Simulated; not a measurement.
Input file:

```
crystal:
  lattice:
    - [0.0, 3.1233880268, 3.1233880268]
    - [3.1233880268, 0.0, 3.1233880268]
    - [6.2467760536, 6.2467760536, 0.0]
  atoms:
    - { symbol: W, position: [1.0, 0.0, 1.0], spin: 1.0 }
    - { symbol: Se, position: [0.25, 0.25, 0.125] }
    - { symbol: W, position: [1.0, 0.0, 0.5], spin: -1.0 }
    - { symbol: Se, position: [0.25, 0.25, 0.625] }
basis:
  ecutwfc: 420
kpoints:
  mp_grid: { grid: [12, 12, 6] }
hamiltonian:
  xc: pbe
  hubbard: { sites: [{ species: W, l: d, u_eff: 6.2 }] }
scf:
  occupations: { method: gaussian, width: 0.1 }
output:
  forces: true
  stress: true
  eigenvalues: true
  populations: true
  write_density: true
  write_potential: true
  elf: true
  volumetric_format: npy
magnetization:
  spin_polarized: true
```

Command:

```sh
dft run input.yaml --threads 1 --pin off --max-ram 2560MiB --backend cpu --events-out ev --progress --plain --runs-dir out
```

Below, planes, directions and counts refer to the cell of the magnetic structure (a = 4.42 Å, b = 4.42 Å, c = 21.64 Å, α = 90.00°, β = 90.00°, γ = 120.00°).

Space group F-43m (the run itself found R3m); started from the zinc blende prototype, which need not be the ambient phase; not relaxed (largest force 0.5 eV/Å); the SCF solution may not be the lowest one; Hubbard U of 6.2 eV on W d only; the program warned that a lower state may break the symmetry and another magnetic order may lie lower; spin-polarised.

The calculation used DFT PBE+U, scalar-relativistic, plane waves, PAW.

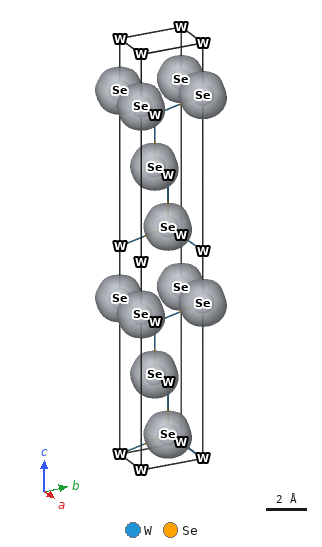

WSe. Isosurface of the ELF at 0.65 (grey), seen slightly off an axis. Only the valence region is drawn (cores and ρ < 0.01 e/Å³ removed). Sticks mark near contacts.

Q: Identify the bonds, lone pairs and shells in this picture.

A: The ELF exceeds this value in six regions wrapped around Se (the valence shell of each), counted in one cell of 12 atoms. Regions shared between cells count once.

Values along some short contacts:
W–Se (2.70 Å): the ELF is about 0.45 at the midpoint.

The PBE+U single point behind this (4 atoms in its input) needed 3.8 min on one thread of Intel Xeon Platinum 8259CL (Skylake/Cascade Lake), with a peak memory of 1.9 GiB. The host was shared, so the time is rough. The program was a development build.
